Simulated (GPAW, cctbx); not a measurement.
# How the cutoff changes the density of SiC

SiC in the hexagonal space group P6₃mc, a = 3.099 Å and c = 5.082 Å. Three structure factors of the conventional cell, by PBE in GPAW, with cutoffs from 250 eV to 750 eV on a 7 × 7 × 4 mesh. The cell and the atoms were relaxed with PBE first.

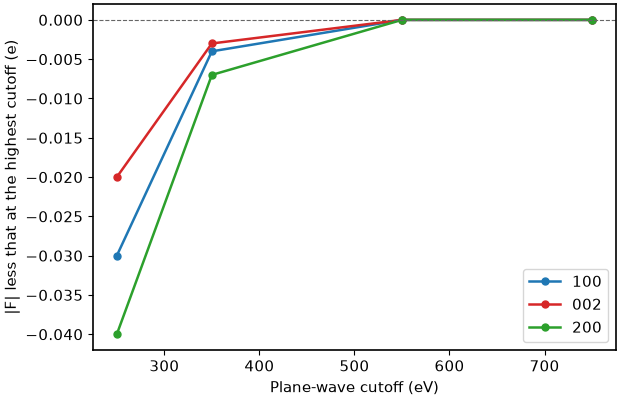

At 250 eV the worst of the three is off by 0.040 e from the last run. From 550 eV on, all three stay within 0.005 e of it. Bonding changes these structure factors by 0.51, 0.42 and 0.32 e.

Unless a measurement is named, the values are calculated.

Wall times of the underlying runs (SiC), on shared hosts:

| program | run | level | atoms | k-mesh | cutoff | hardware | runs | wall time |
| --- | --- | --- | --- | --- | --- | --- | --- | --- |
| GPAW | SCF and density | PBE | 4 | 7×7×4 | 550 eV | 4 MPI ranks of Arm Neoverse N1 | 1 | 10 s |
| cctbx | structure factors | – | – | – | – | 1 thread of Arm Neoverse N1 | 4 | 0.38 to 0.48 s each |
| GPAW | SCF and density | PBE | 4 | 7×7×4 | 250 eV | 4 MPI ranks of Arm Neoverse N1 | 1 | 5.7 s |
| GPAW | SCF and density | PBE | 4 | 7×7×4 | 350 eV | 4 MPI ranks of Arm Neoverse N1 | 1 | 6.7 s |
| GPAW | SCF and density | PBE | 4 | 7×7×4 | 750 eV | 4 MPI ranks of Arm Neoverse N1 | 1 | 10 s |

Each time is that of one step. Some steps read the files of earlier runs, which need not all be listed here.
